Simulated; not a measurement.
A van 't Hoff estimate for C3H6 + BH2(NH2) ⇌ C3H7N + BH3

Gas-phase species: C3H6 `C=CC`, singlet; BH2(NH2), singlet; C3H7N (allylamine) `C=CCN`, singlet; BH3 (borane) `B`, singlet. The partners trade H for NH2: C–H and B–NH2 bonds give way to C–NH2 and B–H.

The electronic reaction energy at CCSD(T)/CBS estimate is +234.4 kJ/mol. Shapes: PBE0-D4/def2-TZVP. Flexible molecules stand in one conformer, not always the lowest. Programs: an electronic-structure code. Enthalpy and entropy come from rigid-rotor, harmonic-oscillator sums on unscaled PBE0-D4/def2-TZVP wavenumbers, ideal gases at 1 bar; R ln 2 is added for the mirror twin of the chiral shape of C3H7N. Symmetry numbers: C3H6 1, BH2(NH2) 2, C3H7N 1, BH3 6. R = 8.3145 J/(mol K).

| T (K) | ΔH (kJ/mol) | ΔS (J/(mol K)) |
| --- | --- | --- |
| 600 | +227.7 | +2.3 |
| 800 | +228.3 | +3.2 |
| 1000 | ? | ? |

Question: Work out ln K at 600 and 800 K, and from these estimate it at 1000 K.

Answer: 
1. 600 K: ΔG = +227.7 − 600 × (+2.3)/1000 = +226.3 kJ/mol; ln K = −ΔG/RT = -45.36.
2. 800 K: ΔG = +228.3 − 800 × (+3.2)/1000 = +225.7 kJ/mol; ln K = −ΔG/RT = -33.93.
3. Slope against 1000/T: (-33.93 − (-45.36))/(1.2500 − 1.6667) = -27.43, that is −ΔH/R with ΔH near +228 kJ/mol.
4. 1000 K: ln K = -45.36 + (-27.43) × (1.0000 − 1.6667) = -27.07.

The full sums give ΔH = +228.9 kJ/mol, ΔS = +3.8 J/(mol K), ΔG = +225.1 kJ/mol and ln K = -27.07 at 1000 K, so the line is off by 0.00 in ln K; without rounding the miss is -0.02, from the change of ΔH with temperature. The reactants are favoured over this whole range. An error of 10 kJ/mol in the energy moves ln K by 1.2 at 1000 K. Soft modes are treated as harmonic, which can err either way at these temperatures; the lowest are those of C3H6 (208 cm⁻¹), C3H7N (100 cm⁻¹). Other conformers aren't counted. Other reactions of these species are left aside. BH3 would pair up to its dimer, which this equilibrium leaves out. The CBS estimate extrapolates MP2 from def2-TZVPP and def2-QZVPP and adds CCSD(T) − MP2 in the triple-zeta set, cores frozen.

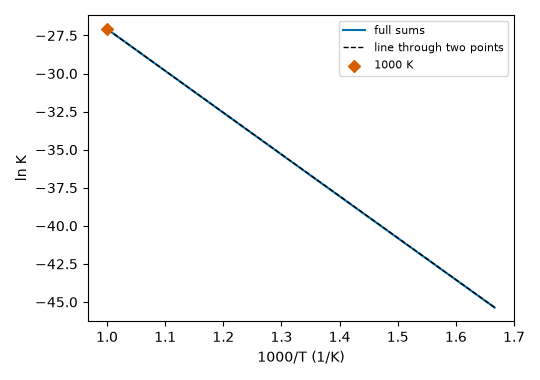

The van 't Hoff plot.

Wall time of the runs: CCSD(T)/def2-TZVPP single point (4 runs, 4 to 11 atoms), 0.85 to 61 s each; CCSD(T)/def2-QZVPP single point (2 runs, 4 to 6 atoms), 4.6 to 18 s each; MP2/def2-QZVPP single point (2 runs, 9 to 11 atoms), 7.5 to 16 s each; PBE0-D4/def2-TZVP vibrational analysis (4 runs, 4 to 11 atoms), 3.5 to 86 s each. They ran on 2 threads (processor not recorded). This isn't a like-for-like benchmark. The program was a development build.
